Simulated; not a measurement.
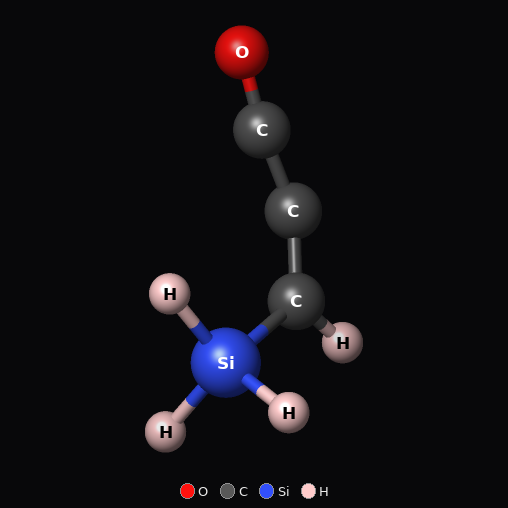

Starting geometry of the run.

Input file:

```yaml
crystal:
  periodic: [false, false, false]
  atoms:
    - {symbol: O, position_ang: [2.002505, -2.650211, -0.571368]}
    - {symbol: C, position_ang: [1.611517, -1.562477, -0.426829]}
    - {symbol: C, position_ang: [1.384770, -0.296492, -0.305811]}
    - {symbol: C, position_ang: [0.570953, 0.720775, -0.077166]}
    - {symbol: Si, position_ang: [-1.261188, 0.528667, 0.293844]}
    - {symbol: H, position_ang: [0.986474, 1.731734, -0.104060]}
    - {symbol: H, position_ang: [-2.046408, 1.280927, -0.720981]}
    - {symbol: H, position_ang: [-1.609089, -0.911315, 0.264229]}
    - {symbol: H, position_ang: [-1.551133, 1.111992, 1.631044]}
basis:
  gaussian: {orbitals: "6-31G*"}
hamiltonian: {xc: {name: revPBE}, dispersion: d3bjatm}
md: {timestep: 2 fs, n_steps: 30, ensemble: nvt_langevin, temperature: 500, initial_velocities: maxwell_boltzmann, friction: 0.01, seed: 662}
```

It was started with:

```sh
dft run in.yaml --threads 2 --pin off --events-out ev --progress --plain --max-ram 4352MiB
```

Result (its end):

```
mean field -13094.52076828 eV, -481.2147624494 hartree, gradient 1.3e-5 eV, S^2 0.000000; 1 other end points of the search recorded, 0 dependent functions left out
the calculation of the forces begins
reference -13094.52080580 eV, -481.2147638283 hartree; 22, 22 occupied and 65, 65 virtual orbitals, 1002 factors
md step    30: t =    60.00 fs  T =   678.7 K  F+E_penalty+E_count = -13095.00161748 eV  E_kin = 0.789554 eV  (29 SCF iters, 5 dispersion substeps)
Total energy: -13095.00165500 eV, -481.2324347105 hartree
Atom 0 at     1.942197    -2.651542    -0.338991 Å, force    -0.373057     2.418998    -0.424378 eV/Å
Atom 1 at     1.627468    -1.483721    -0.511456 Å, force     0.591050    -3.761599     0.718875 eV/Å
Atom 2 at     1.427158    -0.242375    -0.821651 Å, force    -1.323857     2.487731    -0.324489 eV/Å
Atom 3 at     0.416349     0.690861    -0.640330 Å, force     1.539606    -2.281199     0.629247 eV/Å
Atom 4 at    -1.092471     0.380406     0.392974 Å, force    -0.310343     0.001221    -0.145192 eV/Å
Atom 5 at     0.444528     1.682567    -1.018851 Å, force     0.569764     1.246513    -0.889949 eV/Å
Atom 6 at    -2.155569     0.791677    -0.562933 Å, force    -0.520517     0.208333     0.163603 eV/Å
Atom 7 at    -1.253074    -1.043020     0.713829 Å, force    -0.002252    -0.502545     0.178666 eV/Å
Atom 8 at    -1.020977     1.195309     1.640384 Å, force    -0.170392     0.182547     0.093617 eV/Å
Dipole moment:    -0.324404     0.394197     0.093291 e Å
```

The calculation finished and met its thresholds.

Run time: the run behind this (9 atoms in its input) took 37 s of wall time on 2 threads of Arm Neoverse V2. The host was shared, so the time is rough. The program was a development build.
